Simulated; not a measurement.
**Run report: GeSi, single-point calculation**

- system: GeSi (8 atoms in the cell)
- method: DFT, PBE, plane waves, PAW, spin-polarised

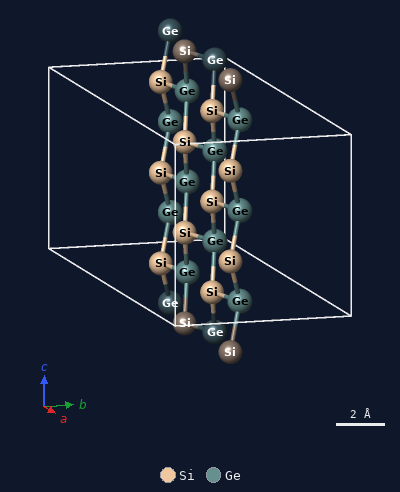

Fig. 1: The structure (ball-and-stick view of the 2 repeat of the cell, with the vacuum cut short, seen slightly off an axis; neighbours outside the cell are drawn fainter). An atom can appear more than once, as a periodic image. Near neighbours in the periodic cell (some may lie outside the picture): Si has 3 Ge at 2.34 to 2.38 Å; Si has 2 Ge at 2.37 Å; Ge has 2 Si at 2.38 Å; Ge has 3 Si at 2.34 to 2.37 Å.

### Key numbers

| quantity | value |
| --- | --- |
| outcome | converged |
| electrons treated | 72 |
| free energy | −19716.2023 eV |
| Fermi energy | −2.147 eV |
| gap on the k-point mesh | 0.31 eV |
| net moment of the cell | 0.00 μB |
| integrated absolute moment | 1.35 μB |
| largest force (length of the vector) | 0.004 eV/Å |
| hardware | 4 threads of Arm Neoverse V1, 24 GiB of memory available, shared host |
| wall time | 56 s (CPU time 3.6 min) |
| peak memory | 1.5 GiB |

### Remarks

Settings chosen away from the usual ones: basis.xc_grid set to 2.

### Input file
```yaml
crystal:
  lattice:
    - [20.4, 0.0, 0.0]
    - [0.0, 9.9, 0.0]
    - [0.0, 0.0, 3.9202697671]
  atoms:
    - { symbol: Si, position: [0.2736685666, 0.4656499581, 1.0] }
    - { symbol: Si, position: [0.4446617267, 0.4657160683, 0.5] }
    - { symbol: Si, position: [0.6135393017, 0.483254987, 0.0] }
    - { symbol: Si, position: [0.7804624334, 0.4608472857, 0.5], spin: -1.0 }
    - { symbol: Ge, position: [0.2188361938, 0.5427805471, 0.5], spin: 1.0 }
    - { symbol: Ge, position: [0.3867863978, 0.5134269491, 1.0] }
    - { symbol: Ge, position: [0.5557648092, 0.5315880397, 0.5] }
    - { symbol: Ge, position: [0.7262805709, 0.5367361651, 0.0] }
basis:
  ecutwfc: 420
  xc_grid: 2
kpoints:
  mp_grid: { grid: [1, 1, 23] }
hamiltonian:
  xc: pbe
scf:
  occupations: { method: gaussian, width: 0.05 }
output:
  forces: true
  eigenvalues: true
  stress: true
magnetization:
  spin_polarized: true
```

Launched with:
```bash
dft run input.yaml --threads 4 --pin off --max-ram 11264MiB --backend cpu --events-out ev --progress --plain --runs-dir out
```

### Log
```
Engine: dft, aarch64-unknown-linux-gnu
Pseudopotentials: kind: paw
Pseudopotential: Si, paw, valence charge 4, recommended cutoff 420 eV (normal), Si.paw
Pseudopotential: Ge, paw, valence charge 14, recommended cutoff 420 eV (normal), Ge.paw
Functional definition: PBE
  parameter kappa = 0.804
  parameter beta = 0.06672455060314922
  exchange = pbe_x(kappa = kappa, mu = beta*pi^2/3)
  correlation = pbe_c(beta = beta)
Crystal: 8 atoms, lattice volume = 791.738 Å³
Basis set: ecut = 420 eV, 15525 PW (Γ), exchange–correlation on 288×144×54 points (8 copies of the dense FFT grid, shifted against one another)
Bands: 45, of which v1, the nominal top of the filled ones, is band 36 counted from 1 (35 counted from 0)
Symmetry: 2 space group operations
Space group: Pm (ITA 6), of the structure as read, at distance tolerance 9.3e-5 Å
Magnetic group: BNS 6.18 (UNI 25), of the structure as read, at distance tolerance 9.3e-5 Å
k-points: 12 of 23
Non-local potential: Si, projectors of the file, l = 0: 2, l = 1: 2, l = 2: 2
Non-local potential: Ge, projectors of the file, l = 0: 2, l = 1: 2, l = 2: 3, l = 3: 1
PAW form: soft (Blöchl's): semilocal exchange-correlation on the pseudo side does not see the compensation charge
PAW one-centre angular grid: Si, 110 points (default); XC on 64 Gauss nodes
PAW one-centre angular grid: Ge, 590 points (default); XC on 64 Gauss nodes
Initial density: superposition of atomic densities (neutral atoms: chi_scale 0, normalization atom)
Starting moments: Σ|m| = 2 μB on 2 of 8 sites
Starting magnetic order: compensated ferrimagnet; no operation exchanges its spin sublattices
Initial wavefunctions: pseudopotential atomic-orbital guess
Functional: x = pbe(κ = 0.804, μ = 0.2195149727645171), c = pbe(β = 0.06672455060314922)
SCF iter   1: F=—  HF=-19716.857306 eV  |F-HF|=—  |Δ(HF+E_count)|=         —  Δρ=1.85e-2 (↑1.85e-2 ↓1.84e-2)  dr2=3.33e0  dr2_m=1.96e0  M=-0.072 μB ∫|m|=0.938 μB  β_m=0.30  ethr=3.10e-3  ⟨swp⟩=9.2  Hψ=4892  notcnv=0  defer=3
preconditioner: auto → Resta (q_TF=auto, 1.830 Å⁻¹)  ε∞=2.1  [insulator: Δε(μ)=0.049 eV  Ē_g=7.020 eV  σ=0.050 eV  W_gap=0.50  n_scr=72 (ndim 8)  ℏωp=7.5 eV  f_vac=0.617  D(μ)=3.07/eV (n_scr^D=10)  ε∞_Penn≈2.1  vacuum switching on, ρ_ref=3.6e-3 e/Å³]
spin=Collinear: Resta preconditioning applied to the charge; magnetization (m = ρ↑ − ρ↓) channel mixes plain (no charge-response kernel on spin).
SCF iter   2: F=—  HF=-19716.439065 eV  |F-HF|=—  |Δ(HF+E_count)|=   4.18e-1  Δρ=1.31e-2 (↑1.31e-2 ↓1.30e-2)  dr2=1.72e0  dr2_m=9.74e-1  M=-0.003 μB ∫|m|=0.927 μB  β_m=0.30  ethr=3.10e-3  ⟨swp⟩=2.8  Hψ=1487  notcnv=0  defer=46
SCF iter   3: F=—  HF=-19716.391709 eV  |F-HF|=—  |Δ(HF+E_count)|=   4.74e-2  Δρ=1.01e-2 (↑9.01e-3 ↓1.01e-2)  dr2=4.21e0  dr2_m=5.08e-1  M=-0.055 μB ∫|m|=0.451 μB  β_m=0.30  ethr=2.39e-3  ⟨swp⟩=2.9  Hψ=1610  notcnv=0  defer=47
SCF iter   4: F=—  HF=-19716.325389 eV  |F-HF|=—  |Δ(HF+E_count)|=   6.63e-2  Δρ=7.32e-3 (↑7.32e-3 ↓6.06e-3)  dr2=4.77e0  dr2_m=2.58e-1  M=-0.001 μB ∫|m|=0.370 μB  β_m=0.30  ethr=2.39e-3  ⟨swp⟩=3.0  Hψ=1795  notcnv=0  defer=37
SCF iter   5: F=—  HF=-19716.135814 eV  |F-HF|=—  |Δ(HF+E_count)|=   1.90e-1  Δρ=4.19e-3 (↑4.07e-3 ↓4.19e-3)  dr2=4.31e-2  dr2_m=1.20e-1  M=-0.024 μB ∫|m|=0.828 μB  β_m=0.30  ethr=2.39e-3  ⟨swp⟩=2.4  Hψ=1223  notcnv=0  defer=37
SCF iter   6: F=—  HF=-19716.156389 eV  |F-HF|=—  |Δ(HF+E_count)|=   2.06e-2  Δρ=2.97e-3 (↑2.91e-3 ↓2.97e-3)  dr2=1.01e-2  dr2_m=6.13e-2  M=-0.009 μB ∫|m|=0.891 μB  β_m=0.30  ethr=5.99e-5  ⟨swp⟩=2.2  Hψ=1449  notcnv=0  defer=56
SCF iter   7: F=—  HF=-19716.172336 eV  |F-HF|=—  |Δ(HF+E_count)|=   1.59e-2  Δρ=2.12e-3 (↑2.08e-3 ↓2.12e-3)  dr2=3.39e-3  dr2_m=3.18e-2  M=-0.003 μB ∫|m|=0.944 μB  β_m=0.30  ethr=1.40e-5  ⟨swp⟩=2.0  Hψ=1390  notcnv=0  defer=56
SCF iter   8: F=—  HF=-19716.180052 eV  |F-HF|=—  |Δ(HF+E_count)|=   7.72e-3  Δρ=1.53e-3 (↑1.52e-3 ↓1.53e-3)  dr2=4.04e-4  dr2_m=1.68e-2  M=-0.001 μB ∫|m|=0.992 μB  β_m=1.00  ethr=4.70e-6  ⟨swp⟩=2.0  Hψ=1364  notcnv=0  defer=56
SCF iter   9: F=—  HF=-19716.190778 eV  |F-HF|=—  |Δ(HF+E_count)|=   1.07e-2  Δρ=3.91e-4 (↑3.91e-4 ↓3.82e-4)  dr2=4.34e-4  dr2_m=1.04e-3  M=-0.000 μB ∫|m|=1.139 μB  β_m=1.00  ethr=5.61e-7  ⟨swp⟩=3.0  Hψ=2109  notcnv=0  defer=56
SCF iter  10: F=—  HF=-19716.197891 eV  |F-HF|=—  |Δ(HF+E_count)|=   7.11e-3  Δρ=2.38e-4 (↑2.38e-4 ↓2.26e-4)  dr2=2.10e-4  dr2_m=3.58e-4  M=-0.000 μB ∫|m|=1.229 μB  β_m=1.00  ethr=5.61e-7  ⟨swp⟩=3.0  Hψ=2042  notcnv=0  defer=55
SCF iter  11: F=—  HF=-19716.200559 eV  |F-HF|=—  |Δ(HF+E_count)|=   2.67e-3  Δρ=1.41e-4 (↑1.41e-4 ↓1.28e-4)  dr2=1.64e-4  dr2_m=1.18e-4  M=-0.000 μB ∫|m|=1.280 μB  β_m=1.00  ethr=2.92e-7  ⟨swp⟩=3.0  Hψ=1940  notcnv=0  defer=55
SCF iter  12: F=—  HF=-19716.201563 eV  |F-HF|=—  |Δ(HF+E_count)|=   1.00e-3  Δρ=7.97e-5 (↑7.35e-5 ↓7.97e-5)  dr2=1.17e-4  dr2_m=3.45e-5  M=-0.000 μB ∫|m|=1.308 μB  β_m=0.30  ethr=2.28e-7  ⟨swp⟩=2.7  Hψ=1744  notcnv=0  defer=55
Mixer restart at iter 12: flushing history
spin-set hold released at iteration 12 (site moments contracting): the magnetisation degrees of freedom join the quasi-Newton model from the next iteration; the mixer history was flushed
SCF iter  13: F=—  HF=-19716.201822 eV  |F-HF|=—  |Δ(HF+E_count)|=   2.59e-4  Δρ=6.44e-5 (↑6.16e-5 ↓6.44e-5)  dr2=4.82e-5  dr2_m=2.61e-5  M=-0.000 μB ∫|m|=1.313 μB  β_m=0.58  ethr=1.63e-7  ⟨swp⟩=2.0  Hψ=1218  notcnv=0  defer=55
SCF iter  14: F=—  HF=-19716.202342 eV  |F-HF|=—  |Δ(HF+E_count)|=   5.20e-4  Δρ=6.06e-5 (↑6.03e-5 ↓6.06e-5)  dr2=1.32e-3  dr2_m=9.79e-6  M=-0.000 μB ∫|m|=1.321 μB  β_m=0.37  ethr=6.69e-8  ⟨swp⟩=3.1  Hψ=2048  notcnv=0  defer=56  recentre
SCF iter  15: F=—  HF=-19716.202234 eV  |F-HF|=—  |Δ(HF+E_count)|=   1.08e-4  Δρ=3.84e-5 (↑3.08e-5 ↓3.84e-5)  dr2=6.46e-5  dr2_m=8.16e-6  M=-0.000 μB ∫|m|=1.325 μB  β_m=0.35  ethr=6.69e-8  ⟨swp⟩=2.2  Hψ=1364  notcnv=0  defer=56
SCF iter  16: F=—  HF=-19716.202245 eV  |F-HF|=—  |Δ(HF+E_count)|=   1.04e-5  Δρ=2.78e-5 (↑2.78e-5 ↓2.42e-5)  dr2=5.12e-6  dr2_m=4.67e-6  M=-0.000 μB ∫|m|=1.329 μB  β_m=0.58  ethr=6.69e-8  ⟨swp⟩=2.0  Hψ=1213  notcnv=0  defer=56
SCF iter  17: F=—  HF=-19716.202266 eV  |F-HF|=—  |Δ(HF+E_count)|=   2.15e-5  Δρ=1.72e-5 (↑1.72e-5 ↓1.48e-5)  dr2=9.58e-7  dr2_m=1.80e-6  M=-0.000 μB ∫|m|=1.334 μB  β_m=0.79  ethr=7.11e-9  ⟨swp⟩=2.7  Hψ=1435  notcnv=0  defer=56
SCF iter  18: F=—  HF=-19716.202278 eV  |F-HF|=—  |Δ(HF+E_count)|=   1.22e-5  Δρ=6.56e-6 (↑5.02e-6 ↓6.56e-6)  dr2=1.74e-6  dr2_m=1.86e-7  M=-0.000 μB ∫|m|=1.341 μB  β_m=0.68  ethr=1.33e-9  ⟨swp⟩=3.2  Hψ=2155  notcnv=0  defer=56
SCF iter  19: F=—  HF=-19716.202279 eV  |F-HF|=—  |Δ(HF+E_count)|=   8.60e-7  Δρ=2.27e-6 (↑1.98e-6 ↓2.27e-6)  dr2=2.14e-7  dr2_m=2.61e-8  M=-0.000 μB ∫|m|=1.343 μB  β_m=0.65  ethr=1.33e-9  ⟨swp⟩=2.8  Hψ=1726  notcnv=0  defer=56
SCF iter  20: F=—  HF=-19716.202279 eV  |F-HF|=—  |Δ(HF+E_count)|=   7.10e-8  Δρ=1.32e-6 (↑1.32e-6 ↓8.80e-7)  dr2=2.01e-8  dr2_m=7.94e-9  M=-0.000 μB ∫|m|=1.343 μB  β_m=0.66  ethr=1.39e-10  ⟨swp⟩=16.4  Hψ=4966  notcnv=0
SCF iter  21: F=—  HF=-19716.202279 eV  |F-HF|=—  |Δ(HF+E_count)|=   2.88e-8  Δρ=5.72e-7 (↑5.14e-7 ↓5.72e-7)  dr2=1.33e-9  dr2_m=2.03e-9  M=-0.000 μB ∫|m|=1.344 μB  β_m=0.76  ethr=2.80e-11  ⟨swp⟩=5.0  Hψ=3195  notcnv=0
SCF iter  22: F=—  HF=-19716.202279 eV  |F-HF|=—  |Δ(HF+E_count)|=   8.88e-9  Δρ=3.36e-7 (↑3.36e-7 ↓2.50e-7)  dr2=5.06e-9  dr2_m=5.04e-10  M=-0.000 μB ∫|m|=1.344 μB  β_m=0.76  ethr=1.85e-12  ⟨swp⟩=4.0  Hψ=2771  notcnv=0
SCF iter  23: F=—  HF=-19716.202279 eV  |F-HF|=—  |Δ(HF+E_count)|=   1.77e-9  Δρ=2.08e-7 (↑2.06e-7 ↓2.08e-7)  dr2=7.31e-9  dr2_m=2.03e-10  M=-0.000 μB ∫|m|=1.344 μB  β_m=0.59  ethr=1.85e-12  ⟨swp⟩=4.0  Hψ=2722  notcnv=0
SCF iter  24: F=-19716.202279 eV  HF=-19716.202279 eV  |F-HF|=5.68e-10  |Δ(HF+E_count)|=  1.46e-10  Δρ=1.40e-7 (↑1.14e-7 ↓1.40e-7)  dr2=8.67e-10  dr2_m=1.04e-10  M=-0.000 μB ∫|m|=1.344 μB  ethr=1.85e-12  ⟨swp⟩=3.1  Hψ=2166  notcnv=0
SCF 1 converged in 24 iterations: F = -19716.202279 eV  dr2 = 8.67e-10
  greatest PAW one-centre occupation: 0.998 electrons in one spin orbital (limit 2), on the Ge atom at site 4 (counted from 0), in its partial waves of l = 2
```

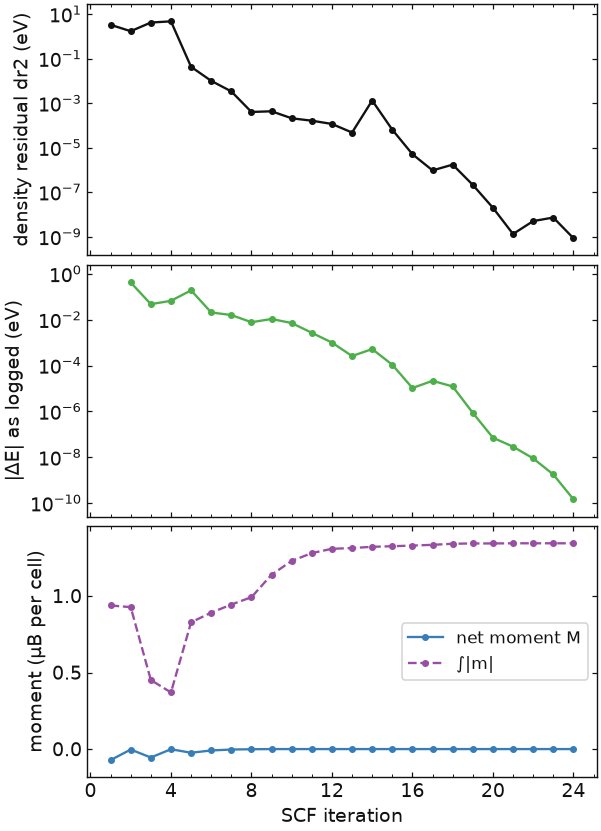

Fig. 2: Convergence of the self-consistent field: density residual dr2, size of the energy change and magnetic moment against the SCF iteration. The residual falls unevenly and jumps up by a factor of two or more 3 times on the way down. The net moment stays at 0.0 μB per cell.

```
SCF converged after 24 iterations
Magnetization: -0.0000 μB (36.0000 up, 36.0000 down)
Absolute magnetization: 1.3534 μB (∫|ρ↑−ρ↓|, with the PAW one-centre terms)
Spin contamination: 0.5602 ħ² per cell (⟨S²⟩ above its minimum at these occupations)
Per-site moments (μB) at R_I (Å): [(0.04639114781882384, 0.9716767142844284), (0.024267492968931156, 0.963801809784146), (-0.004366847898158911, 0.9638903909268004), (-0.11810628353579589, 0.978615759449192), (0.09633672776041566, 0.9827915209916209), (0.004499615316947513, 0.963801809784146), (-0.017813739697248226, 0.9638903909268004), (-0.03583063678977005, 0.9735325518642054)]
Free energy (F): -19716.202279 eV
Harris-Foulkes:  -19716.202279 eV  (|F-HF|=5.68e-10)
Internal energy: -19716.202279 eV  (E = F + TS)
E sigma→0 (E₀):  -19716.202279 eV
Entropy (-TS):   -0.000000 eV (-0.000 meV/atom)
Fermi energy:    -2.146703 eV
--- Per-component energies (eV) ---
  E_band       = -1264.411922
  E_kinetic    = 591.635839
  E_local      = -23362.051452  (includes V_loc(G=0)·N_el)
  E_nonlocal   = 1773.604176
  E_hartree    = 10707.140395
  E_xc         = -513.998698
  E_vxc        = -432.282478  (∫ρ·V_xc dr)
  E_paw        = -10123.094585  (= ΣΔE_a)
  E_vpaw       = -1249.601093  (= ΣTr[D̂ρ^β])
  E_aug_tail   = 0.001325  (compensation charges beyond the density's cutoff)
  E_ewald      = 1210.560722
  E_smearing   = -0.000000  (= −TS)
  E_closure    = 0.000000  (closes the sum)
  Σ components = -19716.202279   (vs F -19716.202279, Δ=0.00e0)
--- Forces (eV/Å), atoms counted from 1 ---
  atom   1  Si     0.00378436     0.00009328     0.00000000
  atom   2  Si    -0.00412885    -0.00029249     0.00000000
  atom   3  Si     0.00164538     0.00049446     0.00000000
  atom   4  Si     0.00190379    -0.00046099     0.00000000
  atom   5  Ge    -0.00021256     0.00108567     0.00000000
  atom   6  Ge    -0.00201986    -0.00183947     0.00000000
  atom   7  Ge     0.00268089     0.00119911     0.00000000
  atom   8  Ge    -0.00365353    -0.00028124     0.00000000
  max |Σ_I F_I| component: 1.67e-6 eV/Å
--- Stress (GPa, compression-positive) ---
        0.002349      -0.000376      -0.000000
       -0.000376       0.014126      -0.000000
       -0.000000      -0.000000      -0.001776
  P = ⅓ Tr σ = 0.0049 GPa (0.049 kbar)
--- Band table (eV; the first three rows and the last of 24) ---
  k-point 0 ↑: bands = ["-26.3947", "-26.3841", "-26.3692", "-26.3672", "-26.3657", "-26.3547", "-26.3418", "-26.3366", "-26.3316", "-26.3299", "-26.3234", "-26.2965", "-26.2767", "-26.2036", "-26.1919", "-26.1861", "-26.1692", "-26.1583", "-26.1240", "-26.1213", "-13.0371", "-12.5292", "-11.8539", "-11.3120", "-8.5209", "-7.1648", "-5.6614", "-5.1014", "-4.1490", "-4.0826", "-3.8674", "-3.6186", "-3.2347", "-3.0721", "-2.8134", "-2.6937", "-1.7565", "-0.8351", "-0.3701", "-0.0630", "-0.0023", "0.1752", "0.2937", "0.5194", "0.6242"]
  k-point 1 ↑: bands = ["-26.3946", "-26.3840", "-26.3692", "-26.3672", "-26.3658", "-26.3547", "-26.3418", "-26.3365", "-26.3315", "-26.3299", "-26.3234", "-26.2965", "-26.2768", "-26.2036", "-26.1919", "-26.1861", "-26.1691", "-26.1584", "-26.1239", "-26.1214", "-13.0210", "-12.5133", "-11.8380", "-11.2953", "-8.5249", "-7.1769", "-5.6871", "-5.1028", "-4.2054", "-4.1412", "-3.8690", "-3.7259", "-3.2090", "-3.1677", "-3.0664", "-2.5440", "-1.7593", "-0.8220", "-0.2324", "0.0130", "0.0602", "0.2829", "0.4290", "0.5471", "0.6700"]
  k-point 2 ↑: bands = ["-26.3945", "-26.3839", "-26.3691", "-26.3672", "-26.3659", "-26.3549", "-26.3416", "-26.3361", "-26.3312", "-26.3300", "-26.3236", "-26.2965", "-26.2769", "-26.2035", "-26.1918", "-26.1863", "-26.1687", "-26.1586", "-26.1234", "-26.1215", "-12.9728", "-12.4657", "-11.7906", "-11.2453", "-8.5392", "-7.2174", "-5.7734", "-5.1195", "-4.5001", "-4.1232", "-4.0118", "-3.8670", "-3.4268", "-3.3814", "-3.1332", "-2.4355", "-1.7787", "-0.8062", "-0.0785", "0.2473", "0.2554", "0.5448", "0.6289", "0.8171", "0.8846"]
  k-point 11 ↓: bands = ["-26.3936", "-26.3892", "-26.3723", "-26.3698", "-26.3666", "-26.3636", "-26.3356", "-26.3289", "-26.3238", "-26.3204", "-26.3067", "-26.2595", "-26.2573", "-26.2192", "-26.2012", "-26.1785", "-26.1651", "-26.1394", "-26.1268", "-26.1251", "-11.2953", "-11.0721", "-11.0494", "-9.8296", "-9.3091", "-8.9903", "-8.8529", "-8.5310", "-5.2618", "-5.0251", "-4.5574", "-3.2778", "-3.0790", "-2.9436", "-2.8479", "-2.7053", "-1.6823", "-1.3166", "-1.0912", "-1.0425", "-0.7542", "-0.0082", "0.5998", "1.4777", "2.5436"]
```
